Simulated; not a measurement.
**Molecular dynamics, with input and output: CH9BSi (part 1 of 3)**

The run: molecular dynamics of CH9BSi. Method and program: RKS PBE0/6-31G*.

It belongs to a series of runs on one base structure; here: dynamics from the highest image of the converged band. Figures and captions count atoms from 1; the log counts them from 0 in places.

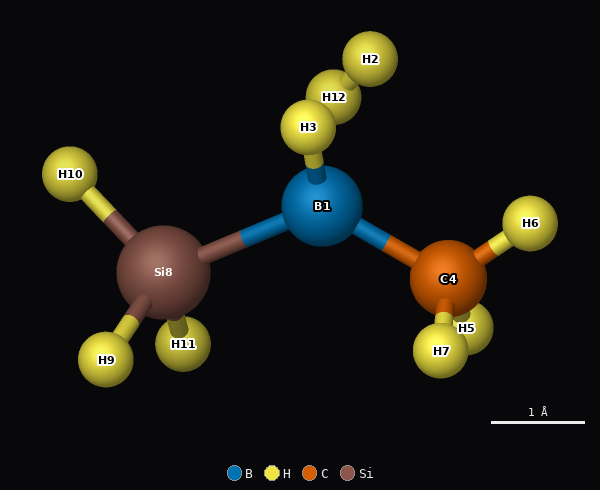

Fig. 1: The starting structure (ball-and-stick view, seen at a tilt; atoms are numbered from 1 in the order of the input). Bond lengths as drawn: B–C 1.57 Å, B–H 1.20 Å, B–Si 2.03 Å, C–H 1.09 to 1.10 Å, H–H 0.76 Å and H–Si 1.49 to 1.50 Å.

The input
```yaml
crystal:
  periodic: [false, false, false]
  atoms:
    - { symbol: B, position_ang: [-0.098256, -0.535597, -0.146214] }
    - { symbol: H, position_ang: [0.218511, 0.6984, 1.33692] }
    - { symbol: H, position_ang: [0.881454, 0.036332, -0.551945] }
    - { symbol: C, position_ang: [-1.520989, -0.024534, -0.582869] }
    - { symbol: H, position_ang: [-2.352381, -0.379847, 0.034507] }
    - { symbol: H, position_ang: [-1.599135, 1.061116, -0.704715] }
    - { symbol: H, position_ang: [-1.678127, -0.455527, -1.585735] }
    - { symbol: Si, position_ang: [0.216504, -2.417028, 0.559131] }
    - { symbol: H, position_ang: [0.380603, -3.320644, -0.622421] }
    - { symbol: H, position_ang: [1.456772, -2.544729, 1.382576] }
    - { symbol: H, position_ang: [-0.914651, -2.963828, 1.370282] }
    - { symbol: H, position_ang: [0.010796, 0.056086, 1.679584] }
basis:
  gaussian: { orbitals: "6-31G*" }
hamiltonian:
  xc: pbe0
md:
  timestep: 0.5
  n_steps: 200
  ensemble: nve
  temperature: 300.0
  initial_velocities: maxwell_boltzmann
  seed: 8793
```

Launch command:
```bash
dft run input.yaml --threads 1 --pin off --max-ram 2048MiB --backend cpu --events-out ev --progress --plain --runs-dir out
```

Output
```
Engine: dft, x86_64-unknown-linux-gnu
Functional definition: PBE0
  parameter a = 0.25
  parameter kappa = 0.804
  parameter beta = 0.06672455060314922
  exchange = (1 - a)*pbe_x(kappa = kappa, mu = beta*pi^2/3) + a*exact_x
  correlation = pbe_c(beta = beta)
813 factors; integrals over basis functions are off by at most 6.8e-4 eV
mean field evaluation 1: about -9726.4294 eV, gradient 3.6e1 eV
mean field evaluation 2: about -9726.0920 eV, gradient 3.6e1 eV
mean field evaluation 4: about -9729.4967 eV, gradient 4.4e-1 eV
mean field evaluation 8: about -9729.5074 eV, gradient 1.1e-2 eV
mean field -9729.50736526 eV, -357.5528007763 hartree, gradient 2.6e-5 eV, S^2 0.000000; 0 other end points of the search recorded, 0 dependent functions left out
the calculation of the forces begins
reference -9729.50738911 eV, -357.5528016527 hartree; 17, 17 occupied and 50, 50 virtual orbitals, 813 factors
md step     0: t =     0.00 fs  T =   300.0 K  F+E_penalty+E_count = -9729.50736526 eV  E_kin = 0.387780 eV  conserved = -9729.11958526 eV  (23 SCF iters)
these checks for a lower state are left out or cut short: starts, cluster_reference, orbital_swaps, neighbouring_geometries, increment
813 factors; integrals over basis functions are off by at most 6.7e-4 eV
mean field evaluation 16: about -9729.4844 eV, gradient 8.3e-1 eV
mean field -9729.49722177 eV, -357.5524280101 hartree, gradient 5.2e-5 eV, S^2 0.000000; 0 other end points of the search recorded, 0 dependent functions left out
the calculation of the forces begins
reference -9729.49724563 eV, -357.5524288869 hartree; 17, 17 occupied and 50, 50 virtual orbitals, 813 factors
md step     1: t =     0.50 fs  T =   292.3 K  F+E_penalty+E_count = -9729.49722177 eV  E_kin = 0.377797 eV  conserved = -9729.11942434 eV  (24 SCF iters)
[... from here on the SCF iterations and repeated set-up lines of each step are left out, up to the last step ...]
md step     2: t =     1.00 fs  T =   271.2 K  F+E_penalty+E_count = -9729.46962644 eV  E_kin = 0.350574 eV  conserved = -9729.11905220 eV  (24 SCF iters)
md step     3: t =     1.50 fs  T =   241.2 K  F+E_penalty+E_count = -9729.43032150 eV  E_kin = 0.311742 eV  conserved = -9729.11857906 eV  (24 SCF iters)
md step     4: t =     2.00 fs  T =   207.8 K  F+E_penalty+E_count = -9729.38667872 eV  E_kin = 0.268549 eV  conserved = -9729.11812935 eV  (22 SCF iters)
md step     5: t =     2.50 fs  T =   176.3 K  F+E_penalty+E_count = -9729.34574961 eV  E_kin = 0.227946 eV  conserved = -9729.11780339 eV  (21 SCF iters)
md step     6: t =     3.00 fs  T =   150.9 K  F+E_penalty+E_count = -9729.31268240 eV  E_kin = 0.195034 eV  conserved = -9729.11764806 eV  (21 SCF iters)
md step     7: t =     3.50 fs  T =   133.3 K  F+E_penalty+E_count = -9729.28996467 eV  E_kin = 0.172315 eV  conserved = -9729.11764931 eV  (21 SCF iters)
md step     8: t =     4.00 fs  T =   123.7 K  F+E_penalty+E_count = -9729.27761240 eV  E_kin = 0.159862 eV  conserved = -9729.11775076 eV  (21 SCF iters)
md step     9: t =     4.50 fs  T =   120.8 K  F+E_penalty+E_count = -9729.27402434 eV  E_kin = 0.156135 eV  conserved = -9729.11788902 eV  (22 SCF iters)
md step    10: t =     5.00 fs  T =   123.0 K  F+E_penalty+E_count = -9729.27696845 eV  E_kin = 0.158943 eV  conserved = -9729.11802507 eV  (22 SCF iters)
md step    11: t =     5.50 fs  T =   128.5 K  F+E_penalty+E_count = -9729.28421337 eV  E_kin = 0.166057 eV  conserved = -9729.11815622 eV  (22 SCF iters)
md step    12: t =     6.00 fs  T =   135.6 K  F+E_penalty+E_count = -9729.29362835 eV  E_kin = 0.175330 eV  conserved = -9729.11829883 eV  (22 SCF iters)
md step    13: t =     6.50 fs  T =   142.8 K  F+E_penalty+E_count = -9729.30299221 eV  E_kin = 0.184535 eV  conserved = -9729.11845712 eV  (22 SCF iters)
md step    14: t =     7.00 fs  T =   148.1 K  F+E_penalty+E_count = -9729.30997482 eV  E_kin = 0.191375 eV  conserved = -9729.11859952 eV  (22 SCF iters)
md step    15: t =     7.50 fs  T =   150.0 K  F+E_penalty+E_count = -9729.31261709 eV  E_kin = 0.193949 eV  conserved = -9729.11866786 eV  (22 SCF iters)
md step    16: t =     8.00 fs  T =   148.2 K  F+E_penalty+E_count = -9729.31018559 eV  E_kin = 0.191575 eV  conserved = -9729.11861060 eV  (22 SCF iters)
md step    17: t =     8.50 fs  T =   143.5 K  F+E_penalty+E_count = -9729.30389560 eV  E_kin = 0.185473 eV  conserved = -9729.11842228 eV  (22 SCF iters)
md step    18: t =     9.00 fs  T =   138.3 K  F+E_penalty+E_count = -9729.29692263 eV  E_kin = 0.178759 eV  conserved = -9729.11816362 eV  (22 SCF iters)
md step    19: t =     9.50 fs  T =   135.8 K  F+E_penalty+E_count = -9729.29342376 eV  E_kin = 0.175479 eV  conserved = -9729.11794516 eV  (22 SCF iters)
md step    20: t =    10.00 fs  T =   138.5 K  F+E_penalty+E_count = -9729.29683649 eV  E_kin = 0.178961 eV  conserved = -9729.11787510 eV  (24 SCF iters)
md step    21: t =    10.50 fs  T =   147.2 K  F+E_penalty+E_count = -9729.30825282 eV  E_kin = 0.190257 eV  conserved = -9729.11799562 eV  (22 SCF iters)
md step    22: t =    11.00 fs  T =   160.6 K  F+E_penalty+E_count = -9729.32579759 eV  E_kin = 0.207544 eV  conserved = -9729.11825372 eV  (22 SCF iters)
md step    23: t =    11.50 fs  T =   175.5 K  F+E_penalty+E_count = -9729.34542339 eV  E_kin = 0.226889 eV  conserved = -9729.11853392 eV  (22 SCF iters)
md step    24: t =    12.00 fs  T =   188.7 K  F+E_penalty+E_count = -9729.36265345 eV  E_kin = 0.243927 eV  conserved = -9729.11872633 eV  (21 SCF iters)
md step    25: t =    12.50 fs  T =   197.6 K  F+E_penalty+E_count = -9729.37426021 eV  E_kin = 0.255476 eV  conserved = -9729.11878389 eV  (24 SCF iters)
md step    26: t =    13.00 fs  T =   201.4 K  F+E_penalty+E_count = -9729.37902937 eV  E_kin = 0.260297 eV  conserved = -9729.11873198 eV  (21 SCF iters)
md step    27: t =    13.50 fs  T =   200.2 K  F+E_penalty+E_count = -9729.37743856 eV  E_kin = 0.258804 eV  conserved = -9729.11863481 eV  (21 SCF iters)
md step    28: t =    14.00 fs  T =   195.1 K  F+E_penalty+E_count = -9729.37073689 eV  E_kin = 0.252192 eV  conserved = -9729.11854452 eV  (21 SCF iters)
md step    29: t =    14.50 fs  T =   187.0 K  F+E_penalty+E_count = -9729.36016745 eV  E_kin = 0.241696 eV  conserved = -9729.11847107 eV  (21 SCF iters)
md step    30: t =    15.00 fs  T =   176.7 K  F+E_penalty+E_count = -9729.34680521 eV  E_kin = 0.228418 eV  conserved = -9729.11838708 eV  (21 SCF iters)
md step    31: t =    15.50 fs  T =   165.3 K  F+E_penalty+E_count = -9729.33194237 eV  E_kin = 0.213681 eV  conserved = -9729.11826142 eV  (21 SCF iters)
md step    32: t =    16.00 fs  T =   154.3 K  F+E_penalty+E_count = -9729.31753844 eV  E_kin = 0.199448 eV  conserved = -9729.11809003 eV  (21 SCF iters)
md step    33: t =    16.50 fs  T =   145.7 K  F+E_penalty+E_count = -9729.30627007 eV  E_kin = 0.188366 eV  conserved = -9729.11790373 eV  (21 SCF iters)
md step    34: t =    17.00 fs  T =   141.8 K  F+E_penalty+E_count = -9729.30104614 eV  E_kin = 0.183291 eV  conserved = -9729.11775555 eV  (22 SCF iters)
md step    35: t =    17.50 fs  T =   144.3 K  F+E_penalty+E_count = -9729.30417870 eV  E_kin = 0.186479 eV  conserved = -9729.11769924 eV  (22 SCF iters)
md step    36: t =    18.00 fs  T =   153.8 K  F+E_penalty+E_count = -9729.31653993 eV  E_kin = 0.198770 eV  conserved = -9729.11777031 eV  (22 SCF iters)
md step    37: t =    18.50 fs  T =   169.5 K  F+E_penalty+E_count = -9729.33701089 eV  E_kin = 0.219038 eV  conserved = -9729.11797266 eV  (23 SCF iters)
md step    38: t =    19.00 fs  T =   188.9 K  F+E_penalty+E_count = -9729.36244221 eV  E_kin = 0.244171 eV  conserved = -9729.11827092 eV  (22 SCF iters)
md step    39: t =    19.50 fs  T =   208.6 K  F+E_penalty+E_count = -9729.38823714 eV  E_kin = 0.269644 eV  conserved = -9729.11859276 eV  (22 SCF iters)
md step    40: t =    20.00 fs  T =   224.9 K  F+E_penalty+E_count = -9729.40949806 eV  E_kin = 0.290651 eV  conserved = -9729.11884681 eV  (22 SCF iters)
md step    41: t =    20.50 fs  T =   234.8 K  F+E_penalty+E_count = -9729.42244216 eV  E_kin = 0.303488 eV  conserved = -9729.11895423 eV  (24 SCF iters)
md step    42: t =    21.00 fs  T =   237.3 K  F+E_penalty+E_count = -9729.42558904 eV  E_kin = 0.306706 eV  conserved = -9729.11888272 eV  (24 SCF iters)
md step    43: t =    21.50 fs  T =   233.3 K  F+E_penalty+E_count = -9729.42020761 eV  E_kin = 0.301541 eV  conserved = -9729.11866611 eV  (24 SCF iters)
md step    44: t =    22.00 fs  T =   225.4 K  F+E_penalty+E_count = -9729.40975725 eV  E_kin = 0.291362 eV  conserved = -9729.11839503 eV  (22 SCF iters)
md step    45: t =    22.50 fs  T =   216.9 K  F+E_penalty+E_count = -9729.39848411 eV  E_kin = 0.280303 eV  conserved = -9729.11818139 eV  (22 SCF iters)
md step    46: t =    23.00 fs  T =   210.1 K  F+E_penalty+E_count = -9729.38972435 eV  E_kin = 0.271616 eV  conserved = -9729.11810836 eV  (22 SCF iters)
md step    47: t =    23.50 fs  T =   206.1 K  F+E_penalty+E_count = -9729.38465768 eV  E_kin = 0.266468 eV  conserved = -9729.11819016 eV  (22 SCF iters)
md step    48: t =    24.00 fs  T =   204.0 K  F+E_penalty+E_count = -9729.38209212 eV  E_kin = 0.263725 eV  conserved = -9729.11836726 eV  (22 SCF iters)
md step    49: t =    24.50 fs  T =   201.8 K  F+E_penalty+E_count = -9729.37933440 eV  E_kin = 0.260790 eV  conserved = -9729.11854430 eV  (22 SCF iters)
md step    50: t =    25.00 fs  T =   197.2 K  F+E_penalty+E_count = -9729.37360334 eV  E_kin = 0.254961 eV  conserved = -9729.11864223 eV  (22 SCF iters)
md step    51: t =    25.50 fs  T =   189.2 K  F+E_penalty+E_count = -9729.36323416 eV  E_kin = 0.244605 eV  conserved = -9729.11862960 eV  (22 SCF iters)
md step    52: t =    26.00 fs  T =   177.7 K  F+E_penalty+E_count = -9729.34821089 eV  E_kin = 0.229693 eV  conserved = -9729.11851789 eV  (22 SCF iters)
md step    53: t =    26.50 fs  T =   163.8 K  F+E_penalty+E_count = -9729.33005732 eV  E_kin = 0.211718 eV  conserved = -9729.11833909 eV  (22 SCF iters)
md step    54: t =    27.00 fs  T =   149.5 K  F+E_penalty+E_count = -9729.31140421 eV  E_kin = 0.193280 eV  conserved = -9729.11812462 eV  (22 SCF iters)
md step    55: t =    27.50 fs  T =   137.4 K  F+E_penalty+E_count = -9729.29551834 eV  E_kin = 0.177615 eV  conserved = -9729.11790321 eV  (22 SCF iters)
md step    56: t =    28.00 fs  T =   130.1 K  F+E_penalty+E_count = -9729.28582990 eV  E_kin = 0.168119 eV  conserved = -9729.11771113 eV  (21 SCF iters)
md step    57: t =    28.50 fs  T =   129.8 K  F+E_penalty+E_count = -9729.28531924 eV  E_kin = 0.167721 eV  conserved = -9729.11759800 eV  (22 SCF iters)
md step    58: t =    29.00 fs  T =   137.8 K  F+E_penalty+E_count = -9729.29571336 eV  E_kin = 0.178102 eV  conserved = -9729.11761166 eV  (22 SCF iters)
md step    59: t =    29.50 fs  T =   153.9 K  F+E_penalty+E_count = -9729.31674733 eV  E_kin = 0.198980 eV  conserved = -9729.11776717 eV  (22 SCF iters)
md step    60: t =    30.00 fs  T =   176.3 K  F+E_penalty+E_count = -9729.34593963 eV  E_kin = 0.227908 eV  conserved = -9729.11803128 eV  (22 SCF iters)
md step    61: t =    30.50 fs  T =   201.7 K  F+E_penalty+E_count = -9729.37911320 eV  E_kin = 0.260776 eV  conserved = -9729.11833753 eV  (22 SCF iters)
md step    62: t =    31.00 fs  T =   226.5 K  F+E_penalty+E_count = -9729.41143882 eV  E_kin = 0.292821 eV  conserved = -9729.11861800 eV  (22 SCF iters)
md step    63: t =    31.50 fs  T =   247.3 K  F+E_penalty+E_count = -9729.43851356 eV  E_kin = 0.319686 eV  conserved = -9729.11882736 eV  (22 SCF iters)
md step    64: t =    32.00 fs  T =   261.6 K  F+E_penalty+E_count = -9729.45710440 eV  E_kin = 0.338159 eV  conserved = -9729.11894528 eV  (24 SCF iters)
md step    65: t =    32.50 fs  T =   268.1 K  F+E_penalty+E_count = -9729.46549325 eV  E_kin = 0.346527 eV  conserved = -9729.11896628 eV  (22 SCF iters)
md step    66: t =    33.00 fs  T =   266.7 K  F+E_penalty+E_count = -9729.46356572 eV  E_kin = 0.344677 eV  conserved = -9729.11888913 eV  (23 SCF iters)
md step    67: t =    33.50 fs  T =   258.5 K  F+E_penalty+E_count = -9729.45279944 eV  E_kin = 0.334084 eV  conserved = -9729.11871592 eV  (22 SCF iters)
md step    68: t =    34.00 fs  T =   245.8 K  F+E_penalty+E_count = -9729.43617575 eV  E_kin = 0.317713 eV  conserved = -9729.11846278 eV  (22 SCF iters)
md step    69: t =    34.50 fs  T =   231.8 K  F+E_penalty+E_count = -9729.41786391 eV  E_kin = 0.299688 eV  conserved = -9729.11817602 eV  (22 SCF iters)
md step    70: t =    35.00 fs  T =   220.1 K  F+E_penalty+E_count = -9729.40245150 eV  E_kin = 0.284514 eV  conserved = -9729.11793792 eV  (22 SCF iters)
md step    71: t =    35.50 fs  T =   213.4 K  F+E_penalty+E_count = -9729.39366554 eV  E_kin = 0.275823 eV  conserved = -9729.11784294 eV  (22 SCF iters)
md step    72: t =    36.00 fs  T =   212.8 K  F+E_penalty+E_count = -9729.39295173 eV  E_kin = 0.275004 eV  conserved = -9729.11794771 eV  (21 SCF iters)
md step    73: t =    36.50 fs  T =   216.9 K  F+E_penalty+E_count = -9729.39864647 eV  E_kin = 0.280420 eV  conserved = -9729.11822673 eV  (22 SCF iters)
md step    74: t =    37.00 fs  T =   222.7 K  F+E_penalty+E_count = -9729.40638590 eV  E_kin = 0.287815 eV  conserved = -9729.11857061 eV  (22 SCF iters)
md step    75: t =    37.50 fs  T =   225.8 K  F+E_penalty+E_count = -9729.41077032 eV  E_kin = 0.291934 eV  conserved = -9729.11883667 eV  (22 SCF iters)
md step    76: t =    38.00 fs  T =   223.3 K  F+E_penalty+E_count = -9729.40754632 eV  E_kin = 0.288628 eV  conserved = -9729.11891861 eV  (22 SCF iters)
md step    77: t =    38.50 fs  T =   213.9 K  F+E_penalty+E_count = -9729.39526274 eV  E_kin = 0.276471 eV  conserved = -9729.11879184 eV  (22 SCF iters)
md step    78: t =    39.00 fs  T =   199.0 K  F+E_penalty+E_count = -9729.37569730 eV  E_kin = 0.257184 eV  conserved = -9729.11851281 eV  (22 SCF iters)
md step    79: t =    39.50 fs  T =   181.7 K  F+E_penalty+E_count = -9729.35303572 eV  E_kin = 0.234854 eV  conserved = -9729.11818212 eV  (22 SCF iters)
md step    80: t =    40.00 fs  T =   165.9 K  F+E_penalty+E_count = -9729.33233331 eV  E_kin = 0.214432 eV  conserved = -9729.11790098 eV  (22 SCF iters)
md step    81: t =    40.50 fs  T =   154.9 K  F+E_penalty+E_count = -9729.31794024 eV  E_kin = 0.200204 eV  conserved = -9729.11773653 eV  (22 SCF iters)
md step    82: t =    41.00 fs  T =   150.6 K  F+E_penalty+E_count = -9729.31243182 eV  E_kin = 0.194724 eV  conserved = -9729.11770741 eV  (22 SCF iters)
md step    83: t =    41.50 fs  T =   153.6 K  F+E_penalty+E_count = -9729.31629788 eV  E_kin = 0.198512 eV  conserved = -9729.11778557 eV  (21 SCF iters)
md step    84: t =    42.00 fs  T =   162.8 K  F+E_penalty+E_count = -9729.32835625 eV  E_kin = 0.210440 eV  conserved = -9729.11791644 eV  (21 SCF iters)
md step    85: t =    42.50 fs  T =   176.8 K  F+E_penalty+E_count = -9729.34657787 eV  E_kin = 0.228527 eV  conserved = -9729.11805052 eV  (22 SCF iters)
md step    86: t =    43.00 fs  T =   193.9 K  F+E_penalty+E_count = -9729.36883452 eV  E_kin = 0.250662 eV  conserved = -9729.11817297 eV  (24 SCF iters)
md step    87: t =    43.50 fs  T =   212.6 K  F+E_penalty+E_count = -9729.39312301 eV  E_kin = 0.274812 eV  conserved = -9729.11831117 eV  (22 SCF iters)
```

Run time: the PBE0/6-31G* dynamics run behind this (12 atoms in its input) took 6.7 min of wall time on one thread of AMD EPYC 7B13 (Zen 3), with a peak memory of 0.14 GiB. The host was shared, and the program was a development build.
